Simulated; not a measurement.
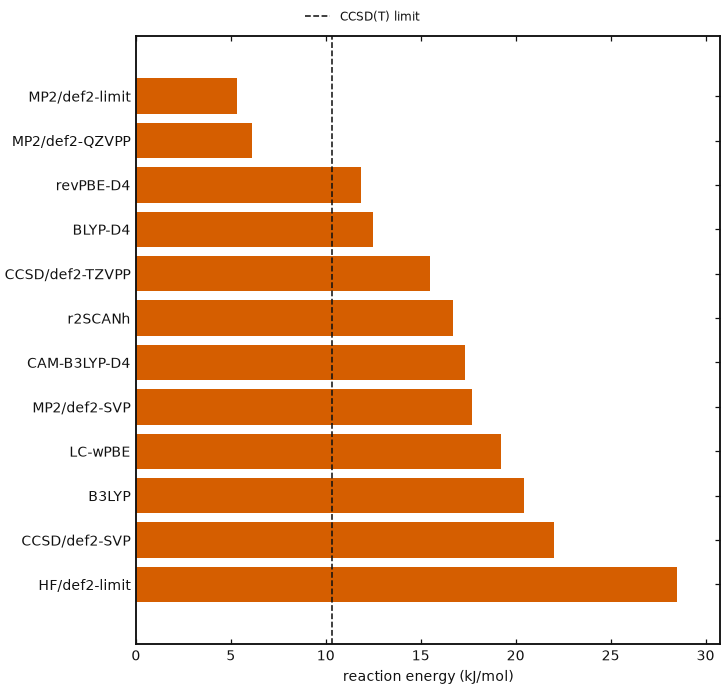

Electronic reaction energy of BH₃SO₂ (OB(O)S) + SiH₄Te ([SiH3][TeH]) → BSiH₅TeO₂ (OB(O)[Te][SiH3]) + H₂S (S) (SMILES in brackets) at several levels (functionals in def2-TZVPP unless a basis is named), isolated molecules at PBE0-D4 triple-zeta geometries, minima by their frequencies, no zero-point or thermal terms. The line is frozen-core CCSD(T) at the basis limit (MP2 extrapolated from triple and quadruple zeta, plus CCSD(T) less MP2 in a smaller set). No dispersion term is added to r2SCANh, LC-wPBE and B3LYP. The distance of MP2/def2-QZVPP, CCSD/def2-TZVPP, MP2/def2-SVP and CCSD/def2-SVP to the limit includes basis error. Core potentials past Kr.

### Which level comes closest to the line (CCSD(T) limit), and which misses most?

Closest revPBE-D4 (11.9 kJ/mol), against 10.3 kJ/mol; farthest HF/def2-limit (28.5 kJ/mol).

### Give the values.

| level | kJ/mol | less CCSD(T) limit |
| --- | --- | --- |
| MP2/def2-limit | 5.3 | −5.0 |
| MP2/def2-QZVPP | 6.1 | −4.2 |
| revPBE-D4 | 11.9 | 1.5 |
| BLYP-D4 | 12.5 | 2.1 |
| CCSD/def2-TZVPP | 15.5 | 5.2 |
| r2SCANh | 16.7 | 6.4 |
| CAM-B3LYP-D4 | 17.4 | 7.0 |
| MP2/def2-SVP | 17.7 | 7.4 |
| LC-wPBE | 19.2 | 8.9 |
| B3LYP | 20.5 | 10.1 |
| CCSD/def2-SVP | 22.0 | 11.7 |
| HF/def2-limit | 28.5 | 18.2 |
| CCSD(T) limit | 10.3 | 0.0 |

Caveats: outer-core shells are correlated without core-valence functions, which makes the correlated values less sure; spin-orbit coupling is left out, and with Te it can shift these values; one conformer of each flexible molecule.
